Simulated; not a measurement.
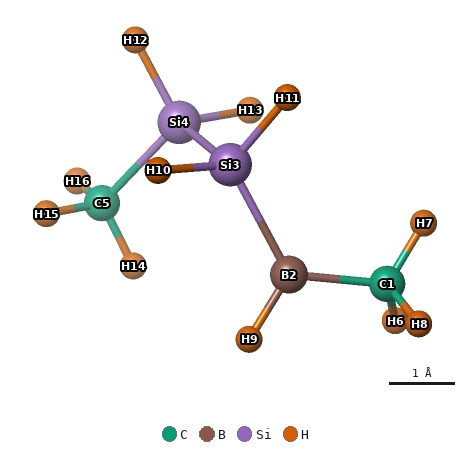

Fig. 1: The starting structure (ball-and-stick view, seen at a tilt; atoms are numbered from 1 in the order of the input). Bond lengths as drawn: B–C 1.57 Å, B–H 1.18 Å, B–Si 1.95 Å, C–H 1.10 to 1.11 Å, C–Si 1.89 Å, H–Si 1.46 Å and Si–Si 2.27 Å.

# Run report: C2H11BSi2, molecular dynamics (part 1 of 2)

C2H11BSi2, computed with UKS PBE-D4/STO-3G.

It belongs to a series of runs on one base structure; here: dynamics from the start. Figures and captions count atoms from 1; the log counts them from 0 in places.

Input file:
```yaml
crystal:
  periodic: [false, false, false]
  atoms:
    - { symbol: C, position_ang: [-0.262343, -2.649017, -0.576253] }
    - { symbol: B, position_ang: [0.427712, -1.575653, 0.342423] }
    - { symbol: Si, position_ang: [1.380214, -0.007127, -0.327741] }
    - { symbol: Si, position_ang: [-0.110233, 1.687912, -0.524461] }
    - { symbol: C, position_ang: [-0.925862, 2.107459, 1.123648] }
    - { symbol: H, position_ang: [-1.341827, -2.727044, -0.327144] }
    - { symbol: H, position_ang: [-0.16778, -2.486728, -1.664412] }
    - { symbol: H, position_ang: [0.157514, -3.651044, -0.341723] }
    - { symbol: H, position_ang: [0.297255, -1.723315, 1.510399] }
    - { symbol: H, position_ang: [2.446364, 0.425153, 0.567171] }
    - { symbol: H, position_ang: [1.97586, -0.234354, -1.638732] }
    - { symbol: H, position_ang: [0.550784, 2.883177, -1.035687] }
    - { symbol: H, position_ang: [-1.151739, 1.334106, -1.480887] }
    - { symbol: H, position_ang: [-1.484988, 1.24689, 1.527504] }
    - { symbol: H, position_ang: [-0.178326, 2.402674, 1.878794] }
    - { symbol: H, position_ang: [-1.635506, 2.944512, 1.0114] }
magnetization:
  spin_polarized: true
basis:
  gaussian: { orbitals: STO-3G }
hamiltonian:
  xc: pbe
  dispersion: d4
md:
  timestep: 0.5
  n_steps: 100
  ensemble: nve
  temperature: 700.0
  initial_velocities: maxwell_boltzmann
  seed: 619186
```

Machine: 1 thread of Arm Neoverse V1, 24 GiB of memory available, shared host.

Launched with:
```bash
dft run input.yaml --threads 1 --pin off --max-ram 2048MiB --backend cpu --events-out ev --progress --plain --runs-dir out
```

The program's output:
```
Engine: dft, aarch64-unknown-linux-gnu
Functional definition: PBE
  parameter kappa = 0.804
  parameter beta = 0.06672455060314922
  exchange = pbe_x(kappa = kappa, mu = beta*pi^2/3)
  correlation = pbe_c(beta = beta)
607 factors; integrals over basis functions are off by at most 1.6e-5 eV
mean field evaluation 1: about -18453.9208 eV, gradient 1.5e1 eV
mean field evaluation 2: about -18453.8505 eV, gradient 1.5e1 eV
mean field evaluation 4: about -18455.3968 eV, gradient 5.2e-1 eV
mean field evaluation 8: about -18455.2603 eV, gradient 2.3e-2 eV
mean field -18455.26026221 eV, -678.2183052116 hartree, gradient 5.2e-5 eV, S^2 0.000000; 0 other end points of the search recorded, 0 dependent functions left out
the calculation of the forces begins
reference -18455.26029190 eV, -678.2183063027 hartree; 28, 28 occupied and 16, 16 virtual orbitals, 607 factors
md step     0: t =     0.00 fs  T =   700.0 K  F+E_penalty+E_count = -18455.60701953 eV  E_kin = 1.266748 eV  conserved = -18454.34027154 eV  (23 SCF iters)
these checks for a lower state are left out or cut short: starts, cluster_reference, orbital_swaps, neighbouring_geometries, increment
607 factors; integrals over basis functions are off by at most 1.6e-5 eV
mean field evaluation 16: about -18455.2343 eV, gradient 1.2e-1 eV
mean field -18455.23449951 eV, -678.2173584497 hartree, gradient 7.5e-6 eV, S^2 0.000000; 0 other end points of the search recorded, 0 dependent functions left out
the calculation of the forces begins
reference -18455.23452913 eV, -678.2173595383 hartree; 28, 28 occupied and 16, 16 virtual orbitals, 607 factors
md step     1: t =     0.50 fs  T =   686.1 K  F+E_penalty+E_count = -18455.58137302 eV  E_kin = 1.241532 eV  conserved = -18454.33984122 eV  (25 SCF iters, 3 dispersion substeps)
[... from here on the SCF iterations and repeated set-up lines of each step are left out, up to the last step ...]
md step     2: t =     1.00 fs  T =   647.5 K  F+E_penalty+E_count = -18455.51058658 eV  E_kin = 1.171784 eV  conserved = -18454.33880293 eV  (26 SCF iters, 3 dispersion substeps)
md step     3: t =     1.50 fs  T =   593.1 K  F+E_penalty+E_count = -18455.41080977 eV  E_kin = 1.073329 eV  conserved = -18454.33748066 eV  (26 SCF iters, 3 dispersion substeps)
md step     4: t =     2.00 fs  T =   534.1 K  F+E_penalty+E_count = -18455.30274769 eV  E_kin = 0.966495 eV  conserved = -18454.33625230 eV  (25 SCF iters, 3 dispersion substeps)
md step     5: t =     2.50 fs  T =   480.9 K  F+E_penalty+E_count = -18455.20571991 eV  E_kin = 0.870279 eV  conserved = -18454.33544084 eV  (25 SCF iters, 3 dispersion substeps)
md step     6: t =     3.00 fs  T =   440.6 K  F+E_penalty+E_count = -18455.13257068 eV  E_kin = 0.797349 eV  conserved = -18454.33522138 eV  (25 SCF iters, 3 dispersion substeps)
md step     7: t =     3.50 fs  T =   415.2 K  F+E_penalty+E_count = -18455.08690925 eV  E_kin = 0.751338 eV  conserved = -18454.33557163 eV  (25 SCF iters, 3 dispersion substeps)
md step     8: t =     4.00 fs  T =   401.8 K  F+E_penalty+E_count = -18455.06341483 eV  E_kin = 0.727116 eV  conserved = -18454.33629859 eV  (25 SCF iters, 3 dispersion substeps)
md step     9: t =     4.50 fs  T =   394.4 K  F+E_penalty+E_count = -18455.05082524 eV  E_kin = 0.713708 eV  conserved = -18454.33711693 eV  (26 SCF iters, 3 dispersion substeps)
md step    10: t =     5.00 fs  T =   386.1 K  F+E_penalty+E_count = -18455.03641675 eV  E_kin = 0.698681 eV  conserved = -18454.33773583 eV  (25 SCF iters, 3 dispersion substeps)
md step    11: t =     5.50 fs  T =   371.7 K  F+E_penalty+E_count = -18455.01061431 eV  E_kin = 0.672687 eV  conserved = -18454.33792683 eV  (26 SCF iters, 3 dispersion substeps)
md step    12: t =     6.00 fs  T =   349.8 K  F+E_penalty+E_count = -18454.97060270 eV  E_kin = 0.633020 eV  conserved = -18454.33758304 eV  (25 SCF iters, 3 dispersion substeps)
md step    13: t =     6.50 fs  T =   323.3 K  F+E_penalty+E_count = -18454.92192123 eV  E_kin = 0.585133 eV  conserved = -18454.33678823 eV  (25 SCF iters, 3 dispersion substeps)
md step    14: t =     7.00 fs  T =   299.0 K  F+E_penalty+E_count = -18454.87699913 eV  E_kin = 0.541144 eV  conserved = -18454.33585536 eV  (25 SCF iters, 3 dispersion substeps)
md step    15: t =     7.50 fs  T =   284.6 K  F+E_penalty+E_count = -18454.85022383 eV  E_kin = 0.514991 eV  conserved = -18454.33523305 eV  (20 SCF iters, 3 dispersion substeps)
md step    16: t =     8.00 fs  T =   285.1 K  F+E_penalty+E_count = -18454.85110154 eV  E_kin = 0.515841 eV  conserved = -18454.33526045 eV  (20 SCF iters, 3 dispersion substeps)
md step    17: t =     8.50 fs  T =   300.2 K  F+E_penalty+E_count = -18454.87919574 eV  E_kin = 0.543264 eV  conserved = -18454.33593161 eV  (20 SCF iters, 3 dispersion substeps)
md step    18: t =     9.00 fs  T =   324.6 K  F+E_penalty+E_count = -18454.92422107 eV  E_kin = 0.587322 eV  conserved = -18454.33689934 eV  (20 SCF iters, 3 dispersion substeps)
md step    19: t =     9.50 fs  T =   350.1 K  F+E_penalty+E_count = -18454.97121379 eV  E_kin = 0.633491 eV  conserved = -18454.33772252 eV  (24 SCF iters, 3 dispersion substeps)
md step    20: t =    10.00 fs  T =   369.7 K  F+E_penalty+E_count = -18455.00722033 eV  E_kin = 0.669097 eV  conserved = -18454.33812366 eV  (26 SCF iters, 3 dispersion substeps)
md step    21: t =    10.50 fs  T =   380.0 K  F+E_penalty+E_count = -18455.02566351 eV  E_kin = 0.687585 eV  conserved = -18454.33807866 eV  (25 SCF iters, 3 dispersion substeps)
md step    22: t =    11.00 fs  T =   380.8 K  F+E_penalty+E_count = -18455.02690778 eV  E_kin = 0.689161 eV  conserved = -18454.33774700 eV  (26 SCF iters, 3 dispersion substeps)
md step    23: t =    11.50 fs  T =   375.0 K  F+E_penalty+E_count = -18455.01593944 eV  E_kin = 0.678594 eV  conserved = -18454.33734589 eV  (25 SCF iters, 3 dispersion substeps)
md step    24: t =    12.00 fs  T =   365.8 K  F+E_penalty+E_count = -18454.99903840 eV  E_kin = 0.661991 eV  conserved = -18454.33704702 eV  (20 SCF iters, 3 dispersion substeps)
md step    25: t =    12.50 fs  T =   355.9 K  F+E_penalty+E_count = -18454.98105576 eV  E_kin = 0.644129 eV  conserved = -18454.33692654 eV  (20 SCF iters, 3 dispersion substeps)
md step    26: t =    13.00 fs  T =   346.6 K  F+E_penalty+E_count = -18454.96413285 eV  E_kin = 0.627167 eV  conserved = -18454.33696571 eV  (21 SCF iters, 3 dispersion substeps)
md step    27: t =    13.50 fs  T =   337.5 K  F+E_penalty+E_count = -18454.94791896 eV  E_kin = 0.610837 eV  conserved = -18454.33708150 eV  (21 SCF iters, 3 dispersion substeps)
md step    28: t =    14.00 fs  T =   328.0 K  F+E_penalty+E_count = -18454.93081991 eV  E_kin = 0.593647 eV  conserved = -18454.33717281 eV  (21 SCF iters, 3 dispersion substeps)
md step    29: t =    14.50 fs  T =   317.4 K  F+E_penalty+E_count = -18454.91156627 eV  E_kin = 0.574403 eV  conserved = -18454.33716330 eV  (20 SCF iters, 3 dispersion substeps)
md step    30: t =    15.00 fs  T =   305.8 K  F+E_penalty+E_count = -18454.89044925 eV  E_kin = 0.553428 eV  conserved = -18454.33702094 eV  (26 SCF iters, 3 dispersion substeps)
md step    31: t =    15.50 fs  T =   294.6 K  F+E_penalty+E_count = -18454.86990366 eV  E_kin = 0.533155 eV  conserved = -18454.33674845 eV  (25 SCF iters, 3 dispersion substeps)
md step    32: t =    16.00 fs  T =   286.3 K  F+E_penalty+E_count = -18454.85449092 eV  E_kin = 0.518115 eV  conserved = -18454.33637637 eV  (20 SCF iters, 3 dispersion substeps)
md step    33: t =    16.50 fs  T =   284.2 K  F+E_penalty+E_count = -18454.85032598 eV  E_kin = 0.514338 eV  conserved = -18454.33598841 eV  (20 SCF iters, 3 dispersion substeps)
md step    34: t =    17.00 fs  T =   291.7 K  F+E_penalty+E_count = -18454.86359295 eV  E_kin = 0.527836 eV  conserved = -18454.33575723 eV  (21 SCF iters, 3 dispersion substeps)
md step    35: t =    17.50 fs  T =   310.5 K  F+E_penalty+E_count = -18454.89774368 eV  E_kin = 0.561835 eV  conserved = -18454.33590856 eV  (20 SCF iters, 3 dispersion substeps)
md step    36: t =    18.00 fs  T =   339.0 K  F+E_penalty+E_count = -18454.95009140 eV  E_kin = 0.613528 eV  conserved = -18454.33656369 eV  (20 SCF iters, 3 dispersion substeps)
md step    37: t =    18.50 fs  T =   371.7 K  F+E_penalty+E_count = -18455.01015116 eV  E_kin = 0.672573 eV  conserved = -18454.33757796 eV  (25 SCF iters, 3 dispersion substeps)
md step    38: t =    19.00 fs  T =   399.8 K  F+E_penalty+E_count = -18455.06198922 eV  E_kin = 0.723430 eV  conserved = -18454.33855877 eV  (25 SCF iters, 3 dispersion substeps)
md step    39: t =    19.50 fs  T =   415.1 K  F+E_penalty+E_count = -18455.09018695 eV  E_kin = 0.751092 eV  conserved = -18454.33909505 eV  (25 SCF iters, 3 dispersion substeps)
md step    40: t =    20.00 fs  T =   412.9 K  F+E_penalty+E_count = -18455.08611687 eV  E_kin = 0.747128 eV  conserved = -18454.33898858 eV  (26 SCF iters, 3 dispersion substeps)
md step    41: t =    20.50 fs  T =   393.8 K  F+E_penalty+E_count = -18455.05104852 eV  E_kin = 0.712715 eV  conserved = -18454.33833383 eV  (25 SCF iters, 3 dispersion substeps)
md step    42: t =    21.00 fs  T =   363.3 K  F+E_penalty+E_count = -18454.99485978 eV  E_kin = 0.657445 eV  conserved = -18454.33741520 eV  (25 SCF iters, 3 dispersion substeps)
md step    43: t =    21.50 fs  T =   328.9 K  F+E_penalty+E_count = -18454.93173122 eV  E_kin = 0.595186 eV  conserved = -18454.33654477 eV  (21 SCF iters, 3 dispersion substeps)
md step    44: t =    22.00 fs  T =   298.0 K  F+E_penalty+E_count = -18454.87529005 eV  E_kin = 0.539354 eV  conserved = -18454.33593639 eV  (21 SCF iters, 3 dispersion substeps)
md step    45: t =    22.50 fs  T =   276.0 K  F+E_penalty+E_count = -18454.83515866 eV  E_kin = 0.499485 eV  conserved = -18454.33567326 eV  (21 SCF iters, 3 dispersion substeps)
md step    46: t =    23.00 fs  T =   265.1 K  F+E_penalty+E_count = -18454.81550466 eV  E_kin = 0.479761 eV  conserved = -18454.33574349 eV  (20 SCF iters, 3 dispersion substeps)
md step    47: t =    23.50 fs  T =   264.7 K  F+E_penalty+E_count = -18454.81515206 eV  E_kin = 0.479070 eV  conserved = -18454.33608238 eV  (21 SCF iters, 3 dispersion substeps)
md step    48: t =    24.00 fs  T =   271.9 K  F+E_penalty+E_count = -18454.82863314 eV  E_kin = 0.492043 eV  conserved = -18454.33658975 eV  (20 SCF iters, 3 dispersion substeps)
md step    49: t =    24.50 fs  T =   282.2 K  F+E_penalty+E_count = -18454.84787146 eV  E_kin = 0.510741 eV  conserved = -18454.33713069 eV  (26 SCF iters, 3 dispersion substeps)
md step    50: t =    25.00 fs  T =   291.1 K  F+E_penalty+E_count = -18454.86441568 eV  E_kin = 0.526872 eV  conserved = -18454.33754320 eV  (26 SCF iters, 3 dispersion substeps)
md step    51: t =    25.50 fs  T =   295.3 K  F+E_penalty+E_count = -18454.87205665 eV  E_kin = 0.534394 eV  conserved = -18454.33766314 eV  (25 SCF iters, 3 dispersion substeps)
md step    52: t =    26.00 fs  T =   294.0 K  F+E_penalty+E_count = -18454.86934291 eV  E_kin = 0.531955 eV  conserved = -18454.33738817 eV  (25 SCF iters, 3 dispersion substeps)
md step    53: t =    26.50 fs  T =   289.7 K  F+E_penalty+E_count = -18454.86101005 eV  E_kin = 0.524246 eV  conserved = -18454.33676408 eV  (26 SCF iters, 3 dispersion substeps)
md step    54: t =    27.00 fs  T =   287.9 K  F+E_penalty+E_count = -18454.85707179 eV  E_kin = 0.521040 eV  conserved = -18454.33603168 eV  (26 SCF iters, 3 dispersion substeps)
md step    55: t =    27.50 fs  T =   294.8 K  F+E_penalty+E_count = -18454.86896494 eV  E_kin = 0.533405 eV  conserved = -18454.33555963 eV  (21 SCF iters, 3 dispersion substeps)
md step    56: t =    28.00 fs  T =   314.0 K  F+E_penalty+E_count = -18454.90393855 eV  E_kin = 0.568301 eV  conserved = -18454.33563757 eV  (21 SCF iters, 3 dispersion substeps)
md step    57: t =    28.50 fs  T =   345.1 K  F+E_penalty+E_count = -18454.96076752 eV  E_kin = 0.624493 eV  conserved = -18454.33627465 eV  (20 SCF iters, 3 dispersion substeps)
md step    58: t =    29.00 fs  T =   382.7 K  F+E_penalty+E_count = -18455.02968644 eV  E_kin = 0.692501 eV  conserved = -18454.33718510 eV  (25 SCF iters, 3 dispersion substeps)
md step    59: t =    29.50 fs  T =   419.3 K  F+E_penalty+E_count = -18455.09670347 eV  E_kin = 0.758721 eV  conserved = -18454.33798199 eV  (25 SCF iters, 3 dispersion substeps)
md step    60: t =    30.00 fs  T =   448.2 K  F+E_penalty+E_count = -18455.14943756 eV  E_kin = 0.811021 eV  conserved = -18454.33841607 eV  (26 SCF iters, 3 dispersion substeps)
md step    61: t =    30.50 fs  T =   465.6 K  F+E_penalty+E_count = -18455.18095928 eV  E_kin = 0.842483 eV  conserved = -18454.33847613 eV  (26 SCF iters, 3 dispersion substeps)
md step    62: t =    31.00 fs  T =   470.7 K  F+E_penalty+E_count = -18455.19009528 eV  E_kin = 0.851787 eV  conserved = -18454.33830823 eV  (26 SCF iters, 3 dispersion substeps)
md step    63: t =    31.50 fs  T =   464.9 K  F+E_penalty+E_count = -18455.17933099 eV  E_kin = 0.841277 eV  conserved = -18454.33805443 eV  (24 SCF iters, 3 dispersion substeps)
md step    64: t =    32.00 fs  T =   450.3 K  F+E_penalty+E_count = -18455.15262595 eV  E_kin = 0.814854 eV  conserved = -18454.33777220 eV  (25 SCF iters, 3 dispersion substeps)
md step    65: t =    32.50 fs  T =   429.3 K  F+E_penalty+E_count = -18455.11440687 eV  E_kin = 0.776938 eV  conserved = -18454.33746873 eV  (26 SCF iters, 3 dispersion substeps)
md step    66: t =    33.00 fs  T =   404.6 K  F+E_penalty+E_count = -18455.06931625 eV  E_kin = 0.732144 eV  conserved = -18454.33717191 eV  (25 SCF iters, 3 dispersion substeps)
md step    67: t =    33.50 fs  T =   378.4 K  F+E_penalty+E_count = -18455.02178829 eV  E_kin = 0.684854 eV  conserved = -18454.33693423 eV  (26 SCF iters, 3 dispersion substeps)
md step    68: t =    34.00 fs  T =   352.9 K  F+E_penalty+E_count = -18454.97534634 eV  E_kin = 0.638560 eV  conserved = -18454.33678652 eV  (26 SCF iters, 3 dispersion substeps)
md step    69: t =    34.50 fs  T =   329.1 K  F+E_penalty+E_count = -18454.93222321 eV  E_kin = 0.595519 eV  conserved = -18454.33670435 eV  (25 SCF iters, 3 dispersion substeps)
md step    70: t =    35.00 fs  T =   307.9 K  F+E_penalty+E_count = -18454.89376651 eV  E_kin = 0.557146 eV  conserved = -18454.33662043 eV  (26 SCF iters, 3 dispersion substeps)
md step    71: t =    35.50 fs  T =   290.1 K  F+E_penalty+E_count = -18454.86147209 eV  E_kin = 0.525008 eV  conserved = -18454.33646443 eV  (25 SCF iters, 3 dispersion substeps)
md step    72: t =    36.00 fs  T =   277.3 K  F+E_penalty+E_count = -18454.83800942 eV  E_kin = 0.501791 eV  conserved = -18454.33621798 eV  (25 SCF iters, 3 dispersion substeps)
md step    73: t =    36.50 fs  T =   271.6 K  F+E_penalty+E_count = -18454.82739880 eV  E_kin = 0.491438 eV  conserved = -18454.33596072 eV  (20 SCF iters, 3 dispersion substeps)
md step    74: t =    37.00 fs  T =   275.1 K  F+E_penalty+E_count = -18454.83368179 eV  E_kin = 0.497812 eV  conserved = -18454.33586976 eV  (21 SCF iters, 3 dispersion substeps)
md step    75: t =    37.50 fs  T =   288.5 K  F+E_penalty+E_count = -18454.85819442 eV  E_kin = 0.522064 eV  conserved = -18454.33613088 eV  (21 SCF iters, 3 dispersion substeps)
md step    76: t =    38.00 fs  T =   309.5 K  F+E_penalty+E_count = -18454.89683553 eV  E_kin = 0.560047 eV  conserved = -18454.33678830 eV  (21 SCF iters, 3 dispersion substeps)
md step    77: t =    38.50 fs  T =   332.6 K  F+E_penalty+E_count = -18454.93954681 eV  E_kin = 0.601903 eV  conserved = -18454.33764397 eV  (21 SCF iters, 3 dispersion substeps)
md step    78: t =    39.00 fs  T =   350.9 K  F+E_penalty+E_count = -18454.97338118 eV  E_kin = 0.635053 eV  conserved = -18454.33832797 eV  (25 SCF iters, 3 dispersion substeps)
md step    79: t =    39.50 fs  T =   358.9 K  F+E_penalty+E_count = -18454.98807070 eV  E_kin = 0.649554 eV  conserved = -18454.33851636 eV  (25 SCF iters, 3 dispersion substeps)
md step    80: t =    40.00 fs  T =   355.2 K  F+E_penalty+E_count = -18454.98084514 eV  E_kin = 0.642698 eV  conserved = -18454.33814686 eV  (25 SCF iters, 3 dispersion substeps)
md step    81: t =    40.50 fs  T =   342.6 K  F+E_penalty+E_count = -18454.95735124 eV  E_kin = 0.619895 eV  conserved = -18454.33745640 eV  (25 SCF iters, 3 dispersion substeps)
md step    82: t =    41.00 fs  T =   326.8 K  F+E_penalty+E_count = -18454.92812781 eV  E_kin = 0.591321 eV  conserved = -18454.33680728 eV  (20 SCF iters, 3 dispersion substeps)
md step    83: t =    41.50 fs  T =   313.2 K  F+E_penalty+E_count = -18454.90318382 eV  E_kin = 0.566735 eV  conserved = -18454.33644909 eV  (20 SCF iters, 3 dispersion substeps)
md step    84: t =    42.00 fs  T =   304.9 K  F+E_penalty+E_count = -18454.88814522 eV  E_kin = 0.551726 eV  conserved = -18454.33641938 eV  (24 SCF iters, 3 dispersion substeps)
md step    85: t =    42.50 fs  T =   302.2 K  F+E_penalty+E_count = -18454.88350215 eV  E_kin = 0.546883 eV  conserved = -18454.33661893 eV  (20 SCF iters, 3 dispersion substeps)
md step    86: t =    43.00 fs  T =   303.4 K  F+E_penalty+E_count = -18454.88600141 eV  E_kin = 0.549076 eV  conserved = -18454.33692517 eV  (21 SCF iters, 3 dispersion substeps)
md step    87: t =    43.50 fs  T =   305.8 K  F+E_penalty+E_count = -18454.89054712 eV  E_kin = 0.553306 eV  conserved = -18454.33724148 eV  (21 SCF iters, 3 dispersion substeps)
md step    88: t =    44.00 fs  T =   306.3 K  F+E_penalty+E_count = -18454.89181343 eV  E_kin = 0.554325 eV  conserved = -18454.33748887 eV  (26 SCF iters, 3 dispersion substeps)
md step    89: t =    44.50 fs  T =   302.8 K  F+E_penalty+E_count = -18454.88558857 eV  E_kin = 0.547994 eV  conserved = -18454.33759468 eV  (26 SCF iters, 3 dispersion substeps)
md step    90: t =    45.00 fs  T =   294.2 K  F+E_penalty+E_count = -18454.86997169 eV  E_kin = 0.532469 eV  conserved = -18454.33750241 eV  (26 SCF iters, 3 dispersion substeps)
md step    91: t =    45.50 fs  T =   281.3 K  F+E_penalty+E_count = -18454.84628459 eV  E_kin = 0.509093 eV  conserved = -18454.33719162 eV  (26 SCF iters, 3 dispersion substeps)
md step    92: t =    46.00 fs  T =   266.7 K  F+E_penalty+E_count = -18454.81935778 eV  E_kin = 0.482651 eV  conserved = -18454.33670636 eV  (26 SCF iters, 3 dispersion substeps)
md step    93: t =    46.50 fs  T =   254.5 K  F+E_penalty+E_count = -18454.79676791 eV  E_kin = 0.460591 eV  conserved = -18454.33617658 eV  (25 SCF iters, 3 dispersion substeps)
md step    94: t =    47.00 fs  T =   249.2 K  F+E_penalty+E_count = -18454.78677218 eV  E_kin = 0.450976 eV  conserved = -18454.33579592 eV  (21 SCF iters, 3 dispersion substeps)
md step    95: t =    47.50 fs  T =   253.9 K  F+E_penalty+E_count = -18454.79530447 eV  E_kin = 0.459558 eV  conserved = -18454.33574640 eV  (21 SCF iters, 3 dispersion substeps)
md step    96: t =    48.00 fs  T =   269.2 K  F+E_penalty+E_count = -18454.82325586 eV  E_kin = 0.487175 eV  conserved = -18454.33608094 eV  (20 SCF iters, 3 dispersion substeps)
md step    97: t =    48.50 fs  T =   292.4 K  F+E_penalty+E_count = -18454.86574146 eV  E_kin = 0.529082 eV  conserved = -18454.33665905 eV  (20 SCF iters, 3 dispersion substeps)
md step    98: t =    49.00 fs  T =   318.9 K  F+E_penalty+E_count = -18454.91425079 eV  E_kin = 0.577041 eV  conserved = -18454.33720970 eV  (21 SCF iters, 3 dispersion substeps)
```

Run time: the PBE-D4/STO-3G dynamics run behind this (16 atoms in its input) took 7.8 min (wall time) on one thread of Arm Neoverse V1. The machine was shared, and the program was a development build.
